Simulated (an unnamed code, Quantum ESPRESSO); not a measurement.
# Work function of Sr(111), 5 layers, part 3 of 5

Aim: the work function of each face of Sr(111), 5 layers, and how it moves with functional, pseudopotentials and boundary condition.

Quantum ESPRESSO 7.5; plane-wave DFT, PBE, GBRV ultrasoft pseudopotentials; geometry and cross-check by the unnamed code with PAW datasets.

So far. Step 5 (Macroscopic average): Where the running mean is not flat inside, average.x's window, rounded to the grid, doesn't match the spacings there. Step 6 (Valence density): The density integrates to 50.000 electrons, as the 50 of the input ask.

### 7. Projections on atomic orbitals

projwfc.x splits the states by atom and orbital; the spilling says how much the atomic basis misses.

pdos.in

```
&projwfc
  prefix = 'scf'
  outdir = './out'
  filpdos = 'pdos'
  Emin = -6.091
  Emax = 5.909
  DeltaE = 0.1
  ngauss = 0
  degauss = 0.01
/
```

Command:

```
OMP_NUM_THREADS=1 mpirun -n 4 projwfc.x -in pdos.in > pdos.out
```

The program printed:

```text
[banner, memory and clock lines left out]
Program PROJWFC v.7.5 starts

          URL

     ./out/scf.save/

     IMPORTANT: XC functional enforced from input :
     Exchange-correlation= PBE
                           (   1   4   3   4   0   0   0)
     Any further DFT definition will be discarded
     Please, verify this is what you really want

     Check: negative core charge=   -0.000001

     negative rho (up, down):  3.324E-01 0.000E+00

     Gaussian broadening (read from input): ngauss,degauss=   0    0.010000

     Calling projwave ....
     one sub-group per band group will be used

     linear algebra parallelized on   4 procs

  Problem Sizes
  natomwfc =           65
  nx       =           33
  nbnd     =           30
  nkstot   =            7
  npwx     =         3532
  nkb      =           90

     Atomic states used for projection
     (read from pseudopotential files):

     state #   1: atom   1 (Sr ), wfc  1 (l=0 m= 1)
     state #   2: atom   1 (Sr ), wfc  2 (l=1 m= 1)
     state #   3: atom   1 (Sr ), wfc  2 (l=1 m= 2)
     state #   4: atom   1 (Sr ), wfc  2 (l=1 m= 3)
     state #   5: atom   1 (Sr ), wfc  3 (l=2 m= 1)
     state #   6: atom   1 (Sr ), wfc  3 (l=2 m= 2)
     state #   7: atom   1 (Sr ), wfc  3 (l=2 m= 3)
     state #   8: atom   1 (Sr ), wfc  3 (l=2 m= 4)
     state #   9: atom   1 (Sr ), wfc  3 (l=2 m= 5)
     state #  10: atom   1 (Sr ), wfc  4 (l=0 m= 1)
     state #  11: atom   1 (Sr ), wfc  5 (l=1 m= 1)
     state #  12: atom   1 (Sr ), wfc  5 (l=1 m= 2)
     state #  13: atom   1 (Sr ), wfc  5 (l=1 m= 3)
     state #  14: atom   2 (Sr ), wfc  1 (l=0 m= 1)
     state #  15: atom   2 (Sr ), wfc  2 (l=1 m= 1)
     state #  16: atom   2 (Sr ), wfc  2 (l=1 m= 2)
     state #  17: atom   2 (Sr ), wfc  2 (l=1 m= 3)
     state #  18: atom   2 (Sr ), wfc  3 (l=2 m= 1)
     state #  19: atom   2 (Sr ), wfc  3 (l=2 m= 2)
     state #  20: atom   2 (Sr ), wfc  3 (l=2 m= 3)
     state #  21: atom   2 (Sr ), wfc  3 (l=2 m= 4)
     state #  22: atom   2 (Sr ), wfc  3 (l=2 m= 5)
     state #  23: atom   2 (Sr ), wfc  4 (l=0 m= 1)
     state #  24: atom   2 (Sr ), wfc  5 (l=1 m= 1)
     state #  25: atom   2 (Sr ), wfc  5 (l=1 m= 2)
     state #  26: atom   2 (Sr ), wfc  5 (l=1 m= 3)
     state #  27: atom   3 (Sr ), wfc  1 (l=0 m= 1)
     state #  28: atom   3 (Sr ), wfc  2 (l=1 m= 1)
     state #  29: atom   3 (Sr ), wfc  2 (l=1 m= 2)
     state #  30: atom   3 (Sr ), wfc  2 (l=1 m= 3)
     state #  31: atom   3 (Sr ), wfc  3 (l=2 m= 1)
     state #  32: atom   3 (Sr ), wfc  3 (l=2 m= 2)
     state #  33: atom   3 (Sr ), wfc  3 (l=2 m= 3)
     state #  34: atom   3 (Sr ), wfc  3 (l=2 m= 4)
     state #  35: atom   3 (Sr ), wfc  3 (l=2 m= 5)
     state #  36: atom   3 (Sr ), wfc  4 (l=0 m= 1)
     state #  37: atom   3 (Sr ), wfc  5 (l=1 m= 1)
     state #  38: atom   3 (Sr ), wfc  5 (l=1 m= 2)
     state #  39: atom   3 (Sr ), wfc  5 (l=1 m= 3)
     state #  40: atom   4 (Sr ), wfc  1 (l=0 m= 1)
     state #  41: atom   4 (Sr ), wfc  2 (l=1 m= 1)
     state #  42: atom   4 (Sr ), wfc  2 (l=1 m= 2)
     state #  43: atom   4 (Sr ), wfc  2 (l=1 m= 3)
     state #  44: atom   4 (Sr ), wfc  3 (l=2 m= 1)
     state #  45: atom   4 (Sr ), wfc  3 (l=2 m= 2)
     state #  46: atom   4 (Sr ), wfc  3 (l=2 m= 3)
     state #  47: atom   4 (Sr ), wfc  3 (l=2 m= 4)
     state #  48: atom   4 (Sr ), wfc  3 (l=2 m= 5)
     state #  49: atom   4 (Sr ), wfc  4 (l=0 m= 1)
     state #  50: atom   4 (Sr ), wfc  5 (l=1 m= 1)
     state #  51: atom   4 (Sr ), wfc  5 (l=1 m= 2)
     state #  52: atom   4 (Sr ), wfc  5 (l=1 m= 3)
     state #  53: atom   5 (Sr ), wfc  1 (l=0 m= 1)
     state #  54: atom   5 (Sr ), wfc  2 (l=1 m= 1)
     state #  55: atom   5 (Sr ), wfc  2 (l=1 m= 2)
     state #  56: atom   5 (Sr ), wfc  2 (l=1 m= 3)
     state #  57: atom   5 (Sr ), wfc  3 (l=2 m= 1)
     state #  58: atom   5 (Sr ), wfc  3 (l=2 m= 2)
     state #  59: atom   5 (Sr ), wfc  3 (l=2 m= 3)
     state #  60: atom   5 (Sr ), wfc  3 (l=2 m= 4)
     state #  61: atom   5 (Sr ), wfc  3 (l=2 m= 5)
     state #  62: atom   5 (Sr ), wfc  4 (l=0 m= 1)
     state #  63: atom   5 (Sr ), wfc  5 (l=1 m= 1)
     state #  64: atom   5 (Sr ), wfc  5 (l=1 m= 2)
     state #  65: atom   5 (Sr ), wfc  5 (l=1 m= 3)

[... projections of each state ...]
Lowdin Charges:

     Atom #   1: total charge =   9.9867, s =  2.4921,
     Atom #   1: total charge =   9.9867, p =  6.7202, pz=  2.1806, px=  2.2698, py=  2.2698,
     Atom #   1: total charge =   9.9867, d =  0.7745, dz2=  0.1126, dxz=  0.1151, dyz=  0.1151, dx2-y2=  0.2158, dxy=  0.2158,
     Atom #   2: total charge =  10.0067, s =  2.3587,
     Atom #   2: total charge =  10.0067, p =  6.7233, pz=  2.2370, px=  2.2432, py=  2.2432,
     Atom #   2: total charge =  10.0067, d =  0.9247, dz2=  0.1803, dxz=  0.1885, dyz=  0.1885, dx2-y2=  0.1837, dxy=  0.1837,
     Atom #   3: total charge =   9.9910, s =  2.3639,
     Atom #   3: total charge =   9.9910, p =  6.7157, pz=  2.2308, px=  2.2424, py=  2.2424,
     Atom #   3: total charge =   9.9910, d =  0.9115, dz2=  0.1701, dxz=  0.1936, dyz=  0.1936, dx2-y2=  0.1771, dxy=  0.1771,
     Atom #   4: total charge =  10.0067, s =  2.3587,
     Atom #   4: total charge =  10.0067, p =  6.7233, pz=  2.2370, px=  2.2432, py=  2.2432,
     Atom #   4: total charge =  10.0067, d =  0.9247, dz2=  0.1803, dxz=  0.1885, dyz=  0.1885, dx2-y2=  0.1837, dxy=  0.1837,
     Atom #   5: total charge =   9.9867, s =  2.4921,
     Atom #   5: total charge =   9.9867, p =  6.7202, pz=  2.1806, px=  2.2698, py=  2.2698,
     Atom #   5: total charge =   9.9867, d =  0.7745, dz2=  0.1126, dxz=  0.1151, dyz=  0.1151, dx2-y2=  0.2158, dxy=  0.2158,
     Spilling Parameter:   0.0004
```

Read from the output:

| Quantity | Value |
| --- | --- |
| spilling of the projection | 4.00e-4 |

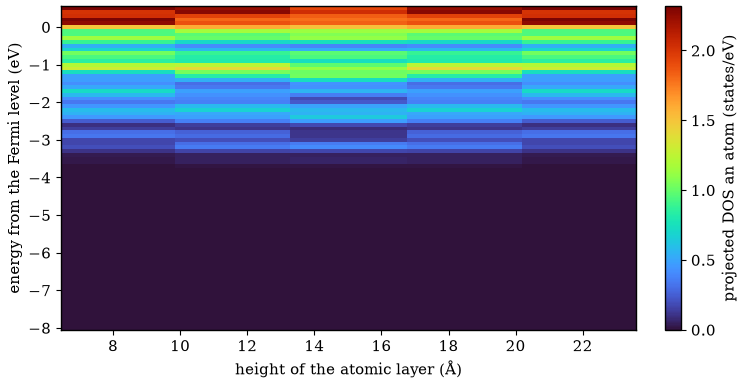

Projected DOS an atom over height of the atomic layer and energy from the Fermi level. Columns are the atomic layers from the bottom up.

The atomic orbitals miss 0.0 % of the occupied states; for empty states the projections can miss much more.

### 8. SCF with pw.x: open boundaries by the effective screening medium

The effective screening medium with bc1 puts vacuum on both sides and removes the images along the normal. The slab must sit about z = 0, symmetry is kept, and the .esm1 file holds the planar potential.

esm.in

```
&control
  prefix = 'esm'
  outdir = './out'
  pseudo_dir = './pseudo'
  calculation = 'scf'
  tprnfor = .true.
/
&system
  ibrav = 0
  nat = 5
  ntyp = 1
  ecutwfc = 40
  ecutrho = 200
  occupations = 'smearing'
  smearing = 'mv'
  degauss = 0.02
  assume_isolated = 'esm'
  esm_bc = 'bc1'
/
&electrons
  conv_thr = 1e-07
  mixing_beta = 0.4
  electron_maxstep = 120
  mixing_mode = 'local-TF'
/
ATOMIC_SPECIES
  Sr  87.6200  sr_pbe_v1.uspp.F.UPF
CELL_PARAMETERS angstrom
  4.29920922958954 0.00000000000000 0.00000000000000
  2.14960461479477 3.72322440900906 0.00000000000000
  0.00000000000000 0.00000000000000 30.04115854670000
ATOMIC_POSITIONS crystal
  Sr  0.666666666667 0.666666666667 -0.228798133959
  Sr  0.000000000000 -0.000000000000 -0.115468929732
  Sr  0.333333333333 0.333333333333 0.000000120926
  Sr  0.666666666667 0.666666666667 0.115469063645
  Sr  0.000000000000 -0.000000000000 0.228798133959
K_POINTS automatic
  6 6 1 0 0 0
```

Command:

```
OMP_NUM_THREADS=1 mpirun -n 4 pw.x -nk 2 -in esm.in > esm.out
```

The program printed:

```text
[banner, memory and clock lines left out]
Program PWSCF v.7.5 starts
[citation notice left out]

[...]
Message from routine setup:
[...]
bravais-lattice index     =            0
     lattice parameter (alat)  =       8.1243  a.u.
     unit-cell volume          =    3245.0476 (a.u.)^3
     number of atoms/cell      =            5
     number of atomic types    =            1
     number of electrons       =        50.00
     number of Kohn-Sham states=           30
     kinetic-energy cutoff     =      40.0000  Ry
     charge density cutoff     =     200.0000  Ry
     scf convergence threshold =      1.0E-07
     mixing beta               =       0.4000
     number of iterations used =            8  local-TF  mixing
     Exchange-correlation= SLA  PW   PBE  PBE
                           (   1   4   3   4   0   0   0)

     Effective Screening Medium Method
     Boundary Conditions: Vacuum-Slab-Vacuum
     total charge in unit cell        =   0.0000
     grid points for fit at edges     =        4

[...]
PseudoPot. # 1 for Sr read from file:
     ./pseudo/sr_pbe_v1.uspp.F.UPF
     Pseudo is Ultrasoft + core correction, Zval = 10.0
     Generated by new atomic code, or converted to UPF format
     Using radial grid of  883 points,  6 beta functions with:
                l(1) =   0
                l(2) =   0
                l(3) =   1
                l(4) =   1
                l(5) =   2
                l(6) =   2
     Q(r) pseudized with  6 coefficients,  rinner =    1.400   1.400   1.400
                                                       1.400   1.400

     atomic species   valence    mass     pseudopotential
     Sr               10.00    87.62000     Sr( 1.00)

     12 Sym. Ops., with inversion, found ( 6 have fractional translation)

[...]
number of k points=     7  Marzari-Vanderbilt smearing, width (Ry)=  0.0200
[...]
Dense  grid:   155067 G-vectors     FFT dimensions: (  45,  45, 256)

     Smooth grid:   111073 G-vectors     FFT dimensions: (  36,  36, 240)

     Check: negative core charge=   -0.000001

     Initial potential from superposition of free atoms

     starting charge      49.8317, renormalised to      50.0000

     negative rho (up, down):  3.205E-01 0.000E+00
     Starting wfcs are   65 randomized atomic wfcs

     Self-consistent Calculation

     iteration #  1     ecut=    40.00 Ry     beta= 0.40
     Davidson diagonalization with overlap
     ethr =  1.00E-02,  avg # of iterations =  2.0

     negative rho (up, down):  3.219E-01 0.000E+00

     total energy              =    -350.66109244 Ry
     estimated scf accuracy    <       0.70902631 Ry

     iteration #  2     ecut=    40.00 Ry     beta= 0.40
[...]
negative rho (up, down):  3.256E-01 0.000E+00

[...]
total energy              =    -350.61226324 Ry
     estimated scf accuracy    <       0.42872801 Ry

     iteration #  3     ecut=    40.00 Ry     beta= 0.40
[...]
negative rho (up, down):  3.279E-01 0.000E+00

[...]
total energy              =    -350.63358151 Ry
     estimated scf accuracy    <       0.03105148 Ry

     iteration #  4     ecut=    40.00 Ry     beta= 0.40
[...]
c_bands:  2 eigenvalues not converged
     c_bands:  2 eigenvalues not converged
[...]
negative rho (up, down):  3.280E-01 0.000E+00

[...]
total energy              =    -350.67795501 Ry
     estimated scf accuracy    <       0.04099054 Ry

     iteration #  5     ecut=    40.00 Ry     beta= 0.40
[...]
negative rho (up, down):  3.290E-01 0.000E+00

[...]
total energy              =    -350.67648157 Ry
     estimated scf accuracy    <       0.02549953 Ry

     iteration #  6     ecut=    40.00 Ry     beta= 0.40
[...]
negative rho (up, down):  3.337E-01 0.000E+00

[...]
total energy              =    -350.67449763 Ry
     estimated scf accuracy    <       0.01085376 Ry

[...]
iteration # 26     ecut=    40.00 Ry     beta= 0.40
[...]
negative rho (up, down):  3.324E-01 0.000E+00

[...]
total energy              =    -350.67628210 Ry
     estimated scf accuracy    <       0.00000190 Ry

     iteration # 27     ecut=    40.00 Ry     beta= 0.40
[...]
c_bands:  1 eigenvalues not converged
     c_bands:  1 eigenvalues not converged
[...]
negative rho (up, down):  3.324E-01 0.000E+00

[...]
total energy              =    -350.67628034 Ry
     estimated scf accuracy    <       0.00000425 Ry

     iteration # 28     ecut=    40.00 Ry     beta= 0.40
[...]
negative rho (up, down):  3.324E-01 0.000E+00

[...]
total energy              =    -350.67628841 Ry
     estimated scf accuracy    <       0.00000032 Ry

     iteration # 29     ecut=    40.00 Ry     beta= 0.40
[...]
negative rho (up, down):  3.324E-01 0.000E+00

[...]
End of self-consistent calculation

          k = 0.0000 0.0000 0.0000 ( 13873 PWs)   bands (ev):

   -39.6000 -39.5999 -39.2635 -39.2236 -39.2230 -21.6473 -21.6471 -21.4767
   -21.4767 -21.4765 -21.4765 -21.3143 -21.2227 -21.1755 -21.1755 -21.1711
   -21.1343 -21.1343 -21.1319 -21.1319  -6.1908  -5.8858  -5.3585  -4.6902
    -4.0530  -2.5456  -2.3394  -1.9782  -1.4957  -0.9242

          k = 0.0000 0.1925 0.0000 ( 13822 PWs)   bands (ev):

   -39.5980 -39.5978 -39.2613 -39.2215 -39.2210 -21.6417 -21.6415 -21.5119
   -21.5117 -21.4850 -21.4848 -21.3041 -21.2338 -21.1964 -21.1848 -21.1809
   -21.1667 -21.1592 -21.1426 -21.1392  -5.8107  -5.5143  -4.9980  -4.3364
    -3.6882  -2.5266  -2.2291  -1.9007  -1.5279  -1.1468

[...]
the Fermi energy is    -2.6480 ev

!    total energy              =    -350.67629637 Ry
     estimated scf accuracy    <       0.00000003 Ry
     smearing contrib. (-TS)   =      -0.00469968 Ry
     internal energy E=F+TS    =    -350.67159669 Ry

     The total energy is F=E-TS. E is the sum of the following terms:
     one-electron contribution =    5740.94005928 Ry
     hartree contribution      =   -2880.07629758 Ry
     xc contribution           =     -90.56517449 Ry
     ewald contribution        =   -3120.97018389 Ry

     convergence has been achieved in  29 iterations

     negative rho (up, down):  3.324E-01 0.000E+00

     Forces acting on atoms (cartesian axes, Ry/au):

     atom    1 type  1   force =     0.00000000    0.00000000   -0.00034432
     atom    2 type  1   force =     0.00000000    0.00000000   -0.00004122
     atom    3 type  1   force =     0.00000000    0.00000000    0.00000000
     atom    4 type  1   force =     0.00000000    0.00000000    0.00004122
     atom    5 type  1   force =     0.00000000    0.00000000    0.00034432

     Total force =     0.000490     Total SCF correction =     0.000247
     SCF correction compared to forces is large: reduce conv_thr to get better values

[...]
```

This step gave:

- free energy: -4771.1941 eV
- Fermi energy: -2.648 eV
- vacuum line at the lower end of the cell, over the Fermi level: 2.648 eV
- vacuum line at the upper end of the cell, over the Fermi level: 2.648 eV

The potential energy, planar mean oscillates, so the rows of the table below give means over windows of 3.4 Å about each position, cut where the curve ends. Its maxima inside the range that stand out by 2 % of the span (Å: eV): -5.2: 1.45, -1.8: 1.56, 1.8: 1.56, 5.2: 1.45. Its minima: -6.9: -14.8, -3.5: -14.7, 0.0: -14.8, 3.5: -14.7, 6.9: -14.8.

Electrostatic potential energy of an electron; zero at the Fermi level. Table of potential energy, planar mean by z; means over each step:

```csv
z (Å),"potential energy, planar mean (eV)"
-13.32,2.65
-9.92,2.25
-6.52,-4.39
-3.12,-4.17
0.28,-4.19
3.68,-4.20
7.08,-4.41
10.48,2.50
13.88,2.65
```

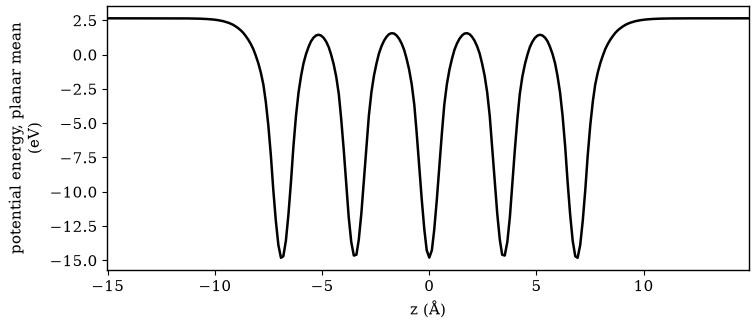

Potential energy, planar mean, plotted against z.

The vacuum levels are read from the outermost 0.7 Å of the cell on either side.

The run needed 29 iterations to bring the estimated error under 1e-07 Ry; the largest force on any atom, held or free, is 0.01 eV/Å.

The upper level is 2.648 eV against 2.648 eV from the periodic run.

[end of part 3 of 5]

[Logs are printed without paths, hosts, clocks, repeated set-up lines and the standing remarks that a program may print on its own settings, such as how far it seeks lower states.]

[Hosts, paths, dates, database ids (printed as entryN), source tags and the programs' standing remarks are cut or masked in the printed files.]

[Maps of the electrostatic potential energy from the unnamed code leave out the sawtooth potential of an applied field or a dipole correction, so their vacuum need not be flat; planar profiles and work functions include it.]
